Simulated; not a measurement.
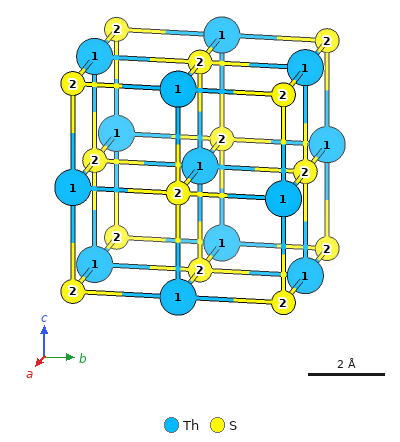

Figure 1. The structure (ball-and-stick view of the cell 4 times as large as that of the calculation, set on its symmetry axes, seen slightly off an axis; atoms are numbered from 1 in the order of the input). Near neighbours in the crystal (not all of them lie inside the picture): Th has 6 S at 2.84 Å; S has 6 Th at 2.84 Å.

## ThS: single-point calculation

The run: single-point calculation of ThS (Fm-3m, 2 atoms in the cell). Method and program: DFT, PBE, plane waves, PAW, no spin polarisation.

The structure was built on a prototype by a generator; it need not be a known phase. Figures and captions count atoms from 1; the log counts them from 0 in places.

The input
```yaml
crystal:
  lattice:
    - [0.0, 2.8409996151, 2.8409996151]
    - [2.8409996151, 0.0, 2.8409996151]
    - [2.8409996151, 2.8409996151, 0.0]
  atoms:
    - { symbol: Th, position: [0.5, 0.5, 0.5] }
    - { symbol: S, position: [0.0, 0.0, 0.0] }
basis:
  ecutwfc: "800 eV"
  ecutrho_ratio: 4
  xc_grid: 2
kpoints:
  mp_grid: { grid: [8, 8, 8] }
hamiltonian:
  xc: pbe
scf:
  occupations: { method: gaussian, width: 0.05 }
output:
  forces: true
  stress: true
  write_density: true
  write_potential: true
  elf: true
  volumetric_format: npy
```

Run on 4 threads of Arm Neoverse V2, 24 GiB of memory available, shared host.

Command:
```bash
dft run input.yaml --threads 4 --pin off --max-ram 6144MiB --backend cpu --events-out ev --progress --plain --runs-dir out
```

What the program printed
```
Engine: dft, aarch64-unknown-linux-gnu
Pseudopotentials: kind: paw
Pseudopotential: Th, paw, valence charge 12, recommended cutoff 420 eV (normal), Th.paw
Pseudopotential: S, paw, valence charge 6, recommended cutoff 420 eV (normal), S.paw
Functional definition: PBE
  parameter kappa = 0.804
  parameter beta = 0.06672455060314922
  exchange = pbe_x(kappa = kappa, mu = beta*pi^2/3)
  correlation = pbe_c(beta = beta)
Crystal: 2 atoms, lattice volume = 45.861 Å³
Basis set: ecut = 800 eV, 2397 PW (Γ), exchange–correlation on 80×80×80 points (8 copies of the dense FFT grid, shifted against one another)
Bands: 13, of which v1, the nominal top of the filled ones, is band 9 counted from 1 (8 counted from 0)
Symmetry: 48 space group operations
Space group: Fm-3m (ITA 225), of the structure as read, at distance tolerance 3.6e-5 Å
k-points: 29 of 512
Non-local potential: Th, projectors of the file, l = 0: 3, l = 1: 2, l = 2: 2, l = 3: 3
Non-local potential: S, projectors of the file, l = 0: 2, l = 1: 2, l = 2: 2
PAW form: soft (Blöchl's): semilocal exchange-correlation on the pseudo side does not see the compensation charge
PAW one-centre angular grid: Th, 590 points (default); XC on 64 Gauss nodes
PAW one-centre angular grid: S, 110 points (default); XC on 64 Gauss nodes
Initial density: superposition of atomic densities (neutral atoms: chi_scale 0, normalization atom), corrected by the library's trained network
Initial wavefunctions: pseudopotential atomic-orbital guess
Functional: x = pbe(κ = 0.804, μ = 0.2195149727645171), c = pbe(β = 0.06672455060314922)
SCF iter   1: F=—  HF=-14139.415091 eV  |F-HF|=—  |Δ(HF+E_count)|=         —  Δρ=2.43e-3  dr2=1.12e-3  ethr=1.77e-3  ⟨swp⟩=4.8  Hψ=1970  notcnv=0
preconditioner: auto → Kerker (q_TF=auto, 2.335 Å⁻¹)  [metal: Δε(μ)=0.010 eV  Ē_g=11.891 eV  σ=0.050 eV  W_gap=0.12  n_scr=14 (ndim 8)  ℏωp=21.9 eV  f_vac=0.000  D(μ)=3.66/eV (n_scr^D=50)]
SCF iter   2: F=—  HF=-14139.414405 eV  |F-HF|=—  |Δ(HF+E_count)|=   6.85e-4  Δρ=1.39e-3  dr2=3.24e-4  ethr=6.25e-6  ⟨swp⟩=2.3  Hψ=856  notcnv=0
SCF iter   3: F=—  HF=-14139.414790 eV  |F-HF|=—  |Δ(HF+E_count)|=   3.85e-4  Δρ=2.43e-4  dr2=9.72e-6  ethr=1.80e-6  ⟨swp⟩=2.0  Hψ=528  notcnv=0
SCF iter   4: F=—  HF=-14139.414798 eV  |F-HF|=—  |Δ(HF+E_count)|=   7.45e-6  Δρ=9.79e-5  dr2=1.80e-6  ethr=5.40e-8  ⟨swp⟩=2.9  Hψ=647  notcnv=0
iter 5 did not close the SCF: its close was put off for the readings that it lacked (scf_convergence_deferred on its scf_iter line)
SCF iter   5: F=-14139.414799 eV  HF=-14139.414799 eV  |F-HF|=2.10e-8  |Δ(HF+E_count)|=   1.28e-6  Δρ=1.68e-5  dr2=5.64e-8  ethr=1.00e-8  ⟨swp⟩=2.9  Hψ=615  notcnv=0
SCF iter   6: F=-14139.414799 eV  HF=-14139.414799 eV  |F-HF|=2.91e-10  |Δ(HF+E_count)|=   2.93e-8  Δρ=2.15e-6  dr2=1.43e-9  ethr=3.13e-10  ⟨swp⟩=7.0  Hψ=2579  notcnv=0
SCF 1 converged in 6 iterations: F = -14139.414799 eV  dr2 = 1.43e-9
  greatest PAW one-centre occupation: 0.977 electrons in one spin orbital (limit 2), on the Th atom at site 0 (counted from 0), in its partial waves of l = 0
SCF converged after 6 iterations
Free energy (F): -14139.414799 eV
Harris-Foulkes:  -14139.414799 eV  (|F-HF|=2.91e-10)
Internal energy: -14139.410269 eV  (E = F + TS)
E sigma→0 (E₀):  -14139.412534 eV
Entropy (-TS):   -0.004530 eV (-2.265 meV/atom)
Fermi energy:    15.153857 eV
--- Per-component energies (eV) ---
  E_band       = 24.115417
  E_kinetic    = 337.898664
  E_local      = -384.655278  (includes V_loc(G=0)·N_el)
  E_nonlocal   = 188.571083
  E_hartree    = 101.393927
  E_xc         = -487.781887
  E_vxc        = -267.645453  (∫ρ·V_xc dr)
  E_paw        = -12650.267409  (= ΣΔE_a)
  E_vpaw       = -52.841288  (= ΣTr[D̂ρ^β])
  E_aug_tail   = 0.000000  (compensation charges beyond the density's cutoff)
  E_ewald      = -1244.569369
  E_smearing   = -0.004530  (= −TS)
  E_closure    = -0.000000  (closes the sum)
  Σ components = -14139.414799   (vs F -14139.414799, Δ=0.00e0)
--- Forces (eV/Å), atoms counted from 1 ---
  atom   1  Th     0.00000000    -0.00000000    -0.00000000
  atom   2  S     -0.00000000     0.00000000    -0.00000000
  max |Σ_I F_I| component: 1.93e-29 eV/Å
--- Stress (GPa, compression-positive) ---
        2.337226      -0.000000       0.000000
       -0.000000       2.337226       0.000000
       -0.000000      -0.000000       2.337226
  P = ⅓ Tr σ = 2.3372 GPa (23.372 kbar)
--- Band table (eV; the first three rows and the last of 29) ---
  k-point 0: bands = ["-24.6914", "-2.4231", "-2.4231", "-2.4231", "0.2263", "10.9926", "10.9926", "10.9926", "14.6178", "14.6178", "14.6178", "15.8444", "15.8444"]
  k-point 1: bands = ["-24.6820", "-2.8064", "-2.4360", "-2.4360", "0.6753", "10.4134", "10.6743", "10.6743", "14.4208", "14.8402", "14.8402", "16.2399", "16.2399"]
  k-point 2: bands = ["-24.6591", "-3.4695", "-2.4667", "-2.4667", "1.5104", "9.3392", "10.0713", "10.0713", "14.5030", "15.4077", "15.4077", "16.8321", "16.8321"]
  k-point 28: bands = ["-24.6062", "-3.1704", "-3.1704", "-3.1636", "1.2928", "9.3553", "11.0253", "11.0253", "14.7374", "14.7374", "16.9277", "16.9277", "17.0385"]
```

File rho_z.tsv
```
# z_ang	rho[e/angstrom^3]
# format = dft-planar-average/11
# lattice	0.000000000	2.840999615	2.840999615
# lattice	2.840999615	0.000000000	2.840999615
# lattice	2.840999615	2.840999615	0.000000000
# sites	2
# site	90	2.840999615	2.840999615	2.840999615
# site	16	0.000000000	0.000000000	0.000000000
0.000000	3.379787e-1
0.100445	3.390020e-1
0.200889	3.416155e-1
0.301334	3.446816e-1
0.401778	3.469853e-1
0.502223	3.479385e-1
0.602667	3.480522e-1
0.703112	3.489398e-1
0.803556	3.527657e-1
0.904001	3.612971e-1
1.004445	3.749847e-1
1.104890	3.925540e-1
1.205334	4.113616e-1
1.305779	4.283926e-1
1.406223	4.414240e-1
1.506668	4.497438e-1
1.607112	4.540680e-1
1.707557	4.558318e-1
1.808001	4.563810e-1
1.908446	4.565223e-1
2.008890	4.565523e-1
2.109335	4.565223e-1
2.209779	4.563810e-1
2.310224	4.558318e-1
2.410668	4.540680e-1
2.511113	4.497438e-1
2.611557	4.414240e-1
2.712002	4.283926e-1
2.812446	4.113616e-1
2.912891	3.925540e-1
3.013335	3.749847e-1
3.113780	3.612971e-1
3.214224	3.527657e-1
3.314669	3.489398e-1
3.415113	3.480522e-1
3.515558	3.479385e-1
3.616002	3.469853e-1
3.716447	3.446816e-1
3.816891	3.416155e-1
3.917336	3.390020e-1
```

File v_z.tsv
```
# z_ang	v_es[eV]	v_tot[eV]
# format = dft-planar-average/11
# xc	pbe
# density_cutoff_ev	3200
# datasets	Th=:simpson_from_first_knot:soft	S=:simpson_from_first_knot:soft
# lattice	0.000000000	2.840999615	2.840999615
# lattice	2.840999615	0.000000000	2.840999615
# lattice	2.840999615	2.840999615	0.000000000
# sites	2
# site	90	2.840999615	2.840999615	2.840999615
# site	16	0.000000000	0.000000000	0.000000000
0.000000	8.781451e0	-2.297177e0
0.100445	8.773884e0	-2.278554e0
0.200889	8.755692e0	-2.224260e0
0.301334	8.741351e0	-2.136587e0
0.401778	8.753357e0	-2.019164e0
0.502223	8.809251e0	-1.885722e0
0.602667	8.897404e0	-1.773088e0
0.703112	8.955355e0	-1.747786e0
0.803556	8.868864e0	-1.902649e0
0.904001	8.504954e0	-2.348226e0
1.004445	7.778253e0	-3.169707e0
1.104890	6.696587e0	-4.372091e0
1.205334	5.354868e0	-5.872554e0
1.305779	3.892594e0	-7.537171e0
1.406223	2.434335e0	-9.234626e0
1.506668	1.075647e0	-1.085299e1
1.607112	-1.101309e-1	-1.229734e1
1.707557	-1.072018e0	-1.349252e1
1.808001	-1.777113e0	-1.438360e1
1.908446	-2.206502e0	-1.493307e1
2.008890	-2.350548e0	-1.511852e1
2.109335	-2.206502e0	-1.493307e1
2.209779	-1.777113e0	-1.438360e1
2.310224	-1.072018e0	-1.349252e1
2.410668	-1.101309e-1	-1.229734e1
2.511113	1.075647e0	-1.085299e1
2.611557	2.434335e0	-9.234626e0
2.712002	3.892594e0	-7.537171e0
2.812446	5.354868e0	-5.872554e0
2.912891	6.696587e0	-4.372091e0
3.013335	7.778253e0	-3.169707e0
3.113780	8.504954e0	-2.348226e0
3.214224	8.868864e0	-1.902649e0
3.314669	8.955355e0	-1.747786e0
3.415113	8.897404e0	-1.773088e0
3.515558	8.809251e0	-1.885722e0
3.616002	8.753357e0	-2.019164e0
3.716447	8.741351e0	-2.136587e0
3.816891	8.755692e0	-2.224260e0
3.917336	8.773884e0	-2.278554e0
```

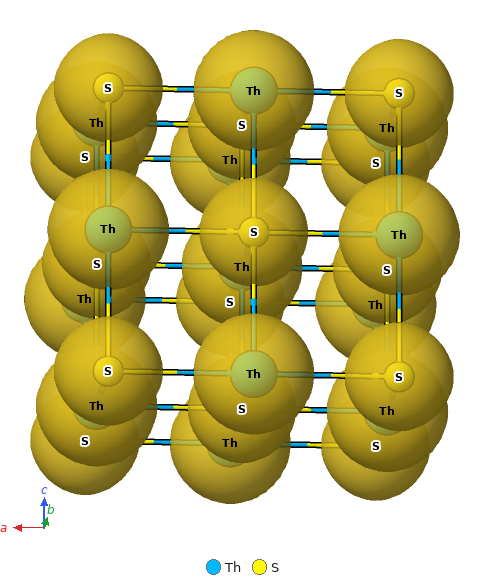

Figure 2. Isosurface of the valence electron density at 0.5 e/Å³ (yellow), seen at an oblique angle. Sticks mark near contacts. The outline is the cell set on symmetry axes. At this value the density breaks into separate islands; it holds about 60 % of the electrons treated as valence (semicore included). It is pinched off along the Th–S (2.84 Å) contacts. On the grid the lowest density along these lines, outside the cores, is 0.31 e/Å³ (Th–S, 2.84 Å). The fields are those of the smooth PAW valence density.

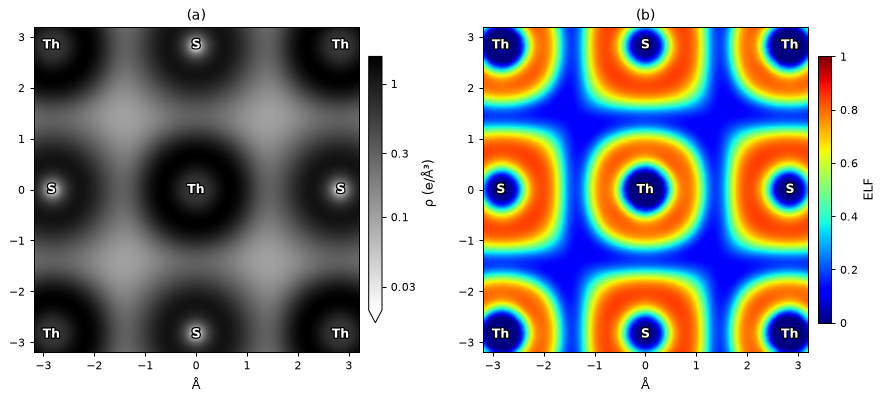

Figure 3. (a) valence pseudo-density; (b) electron localisation function on the (010) plane of the conventional cell. The plane passes through Th and S nuclei. Th–S (2.84 Å): the density is about 0.31 e/Å³ at the midpoint; the ELF peaks at about 0.85 in the valence shell of S, 0.8 Å from its nucleus, and drops to about 0.20 between the two atoms (no shared pair; the contact is polar). Away from the nuclei the density in this plane falls to 0.1 e/Å³ at its lowest. The strong features right at Th lie inside the PAW spheres (semicore, d or f shells) and say nothing about bonding.

Results in brief

| quantity | value |
| --- | --- |
| outcome | converged |
| space group (tolerance 0.01 Å) | Fm-3m (225) |
| electrons treated | 18 |
| free energy | −14139.4148 eV |
| Fermi energy | 15.154 eV |
| pressure | 2.34 GPa |
| largest force (length of the vector) | under 0.001 eV/Å |
| wall time | 1.1 s (CPU time 3.7 s) |
| peak memory | 0.43 GiB |

Notes

Settings chosen away from the usual ones: basis.xc_grid = 2, basis.ecutwfc = "800 eV". Spin–orbit coupling is left out, which matters for Th.
